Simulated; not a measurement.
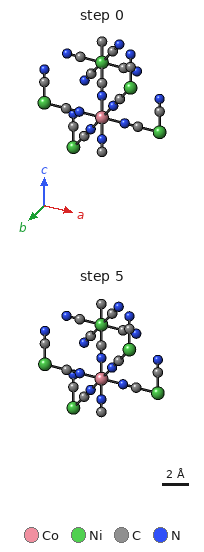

The structure of a crystal of CoNiC$_{6}$N$_{6}$ (a generated structure, set up in Fm-3m) (coarse preliminary run) before (top) and after (bottom) a relaxation, at one scale.

Style: ball-and-stick. Shown: the atoms within 5.8 Å of the atom that moves most (axes of the conventional cell (4 times the calculation's cell)), from a free direction. Lengths and directions refer to the drawn axes.

All numbers below come from DFT PBE, scalar-relativistic, plane waves, PAW. (plane-wave cutoff 420 eV; k-point mesh 4 × 4 × 4; occupations gaussian; smearing width 0.1 eV; collinear spin; cell and atoms relaxed; force threshold 0.04 eV/Å; at most 70 steps)

Describe what moved and what it gained.

Answer. The largest moves relative to the cell, 0.055 Å, are those of N atoms. Largest moves by element: N 0.055 Å, C 0.039 Å. Co and Ni stay in place. The drawn cell changes as follows: a = b = c 10.189 → 9.983 Å (−2.0 %); the volume changes by −5.9 %. Near-neighbour distances that change, for instance: Co–N 2.007 → 1.912 Å, C–N 1.170 → 1.162 Å. The space group stays Fm-3m (No. 225). The energy falls by 0.288 eV per cell of the calculation in 4 accepted moves (5 points after the start). The largest force component goes from 0.75 to 0.026 eV/Å. The pressure goes from −3.90 to −0.12 GPa. At 1 point the geometry stayed and the basis and grid were re-selected for the new cell (energy shift of 25.7 meV per cell of the calculation at most each time). The run may lie on a higher electronic state than the lowest, so the end point isn't shown to be the ground-state structure. Cost: 74 s on 1 thread of AMD EPYC 9R45 96-Core Processor (Zen 5), on a shared host, peak memory 1 GiB.
